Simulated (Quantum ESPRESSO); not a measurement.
# Which band structure is which?

MoTe₂ and WTe₂ in single layers of one structure, both computed with PBE and spin–orbit coupling in Quantum ESPRESSO. They differ in one element alone, Mo and W, which stand in one column of the periodic table. Each panel has its zero at its own valence-band top.

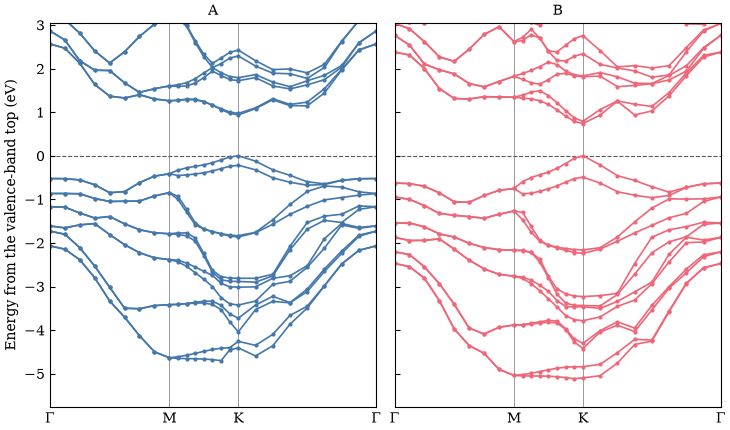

**Which panel shows which compound? The gap falls down the column in these runs.**

A is MoTe₂ and B is WTe₂.

```
compound  a (Å)  gap on the path (eV)    kind  valence top  conduction bottom
   MoTe₂   3.56                  0.94  direct            K                  K
    WTe₂   3.56                  0.74  direct            K                  K
```

Both gaps are direct on this path. Spin–orbit coupling is included.

Measured cost of this study's runs, whether or not they are used above (Quantum ESPRESSO's pw.x, PBE, spin-orbit, 3 atoms, cutoff 88 Ry), on shared hosts:

| run | formula | k-mesh | hardware | wall time |
| --- | --- | --- | --- | --- |
| SCF | Te2Mo | 12×12×1 | 8 MPI ranks of Arm Neoverse V2 | 2.6 min |
| bands at fixed density | Te2Mo | – | 8 MPI ranks of Arm Neoverse V2 | 42 s |
| SCF | Te2W | 12×12×1 | 8 MPI ranks of Arm Neoverse V1 | 3.8 min |
| bands at fixed density | Te2W | – | 8 MPI ranks of Arm Neoverse V1 | 69 s |

Each time is that of one step. Some steps read the files of earlier runs, which need not all be listed here.

[This study's Quantum ESPRESSO runs used version 7.5.]
